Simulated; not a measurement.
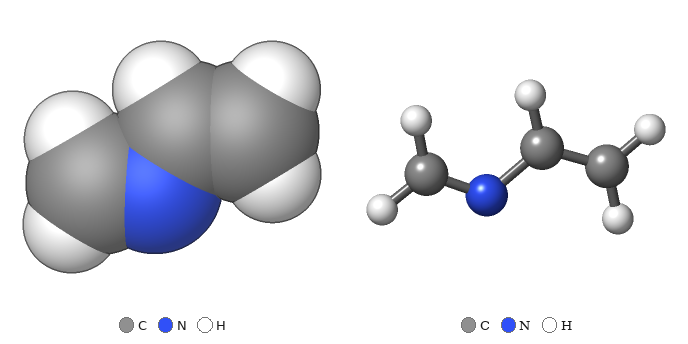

Both panels show the same species.

The computed structure is the end point of a PBE0-D4/def2-TZVP optimisation. No frequency run is at hand to confirm it as a minimum.

What does the picture show?

It has 9 atoms: 3 carbon, 5 hydrogen and 1 nitrogen (C3H5N). This geometry has Cs symmetry. All atoms lie on one plane. Coordination: 3 C trigonal planar; 1 N bent.

The PBE0-D4/def2-TZVP run behind this (9 atoms in its input) took 19 s (wall time) on 2 threads of Arm Neoverse V2. The host was shared, and the program was a development build.
